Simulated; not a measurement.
**Sr2YbSb: what a guessed cell relaxes into**

Where does this trial cell of Sr2YbSb go when cell and atoms are let free?

Computed with an electronic-structure code (DFT PBE, scalar-relativistic, plane waves, PAW, unless a step's input says otherwise).

## Step 1: The starting structure

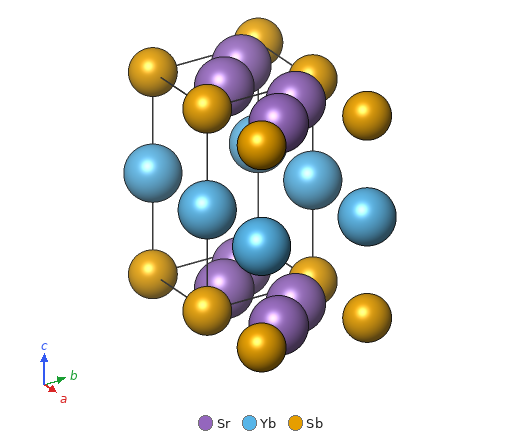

The starting structure, seen slightly off an axis (strontium purple, ytterbium blue, antimony amber). 2×1×1 cells are drawn. Atoms on the faces are drawn again on the opposite ones.

Coordinates:

```xyz
4
Lattice="5.0034 0.0000 0.0000 -2.5017 4.3331 0.0000 0.0000 0.0000 6.4070" Properties=species:S:1:pos:R:3 pbc="T T T"
Sr    0.0000    2.8887    0.0000
Sr    2.5017    1.4444    0.0000
Yb    0.0000    0.0000    3.2035
Sb    0.0000    0.0000    0.0000
```

The cell is invented: random cell by space group and Wyckoff sites (P6/mmm, No. 191). Lengths come from tabulated atomic sizes and are only a guess.

## Step 2: A first look at the guess

File input.yaml:

```yaml
crystal:
  lattice:
    - [5.0034373, 0.0, 0.0]
    - [-2.50171865, 4.33310381, 0.0]
    - [0.0, 0.0, 6.40703466]
  atoms:
    - { symbol: Sr, position: [0.33333333, 0.66666667, 0.0] }
    - { symbol: Sr, position: [0.66666667, 0.33333333, 0.0] }
    - { symbol: Yb, position: [0.0, 0.0, 0.5] }
    - { symbol: Sb, position: [0.0, 0.0, 0.0] }
basis:
  ecutwfc: 420
kpoints:
  mp_grid: { grid: [6, 6, 4] }
hamiltonian:
  xc: pbe
scf:
  occupations: { method: gaussian, width: 0.1 }
  lower_state_search: "off"
output:
  forces: true
  stress: true
  eigenvalues: true
```

On the command line:

```console
$ dft run input.yaml --threads 1 --pin off --max-ram 2560MiB --backend cpu --events-out ev --progress --plain --runs-dir out
```

Output (excerpt; [...] marks lines left out):

```text
Warning: RAYON_NUM_THREADS=1 ignored (pool sized by the plan → 1); use --threads N
[...]
Pseudopotentials: kind: paw
Pseudopotential: Sr, paw, valence charge 10, recommended cutoff 420 eV (normal), Sr.paw
Pseudopotential: Yb, paw, valence charge 24, recommended cutoff 420 eV (normal), Yb.paw
Pseudopotential: Sb, paw, valence charge 15, recommended cutoff 420 eV (normal), Sb.paw
Functional definition: PBE
[...]
Crystal: 4 atoms, lattice volume = 138.907 Å³
Basis set: ecut = 420 eV, 2691 PW (Γ), exchange–correlation on 72×72×90 points (8 copies of the dense FFT grid, shifted against one another)
Bands: 36, of which v1, the nominal top of the filled ones, is band 30 counted from 1 (29 counted from 0)
[...]
SCF converged after 9 iterations
Free energy (F): -27365.693919 eV
[...]
E sigma→0 (E₀):  -27365.680967 eV
Entropy (-TS):   -0.025905 eV (-6.476 meV/atom)
Fermi energy:    9.277829 eV
[...]
--- Forces (eV/Å), atoms counted from 1 ---
  atom   1  Sr     0.00000000    -0.00000000     0.00000000
  atom   2  Sr     0.00000000     0.00000000     0.00000000
  atom   3  Yb     0.00000000     0.00000000     0.00000000
  atom   4  Sb     0.00000000     0.00000000     0.00000000
[...]
--- Stress (GPa, compression-positive) ---
       22.264128       0.000000       0.000000
        0.000000      22.264128       0.000000
        0.000000       0.000000      -1.803886
  P = ⅓ Tr σ = 14.2415 GPa (142.415 kbar)
--- Band table (eV; the first three rows and the last of 21) ---
[...]
```

Wall time 4.8 s (1 thread of Intel Xeon 6975P-C (Granite Rapids), shared host); peak memory 0.46 GiB.

From the probe: pressure 14.2 GPa, largest force 0.00 eV/Å, gap on this mesh none (metal). A guess like this is first relaxed loosely on the coarse mesh.

(Continued in part 2 of 3.)
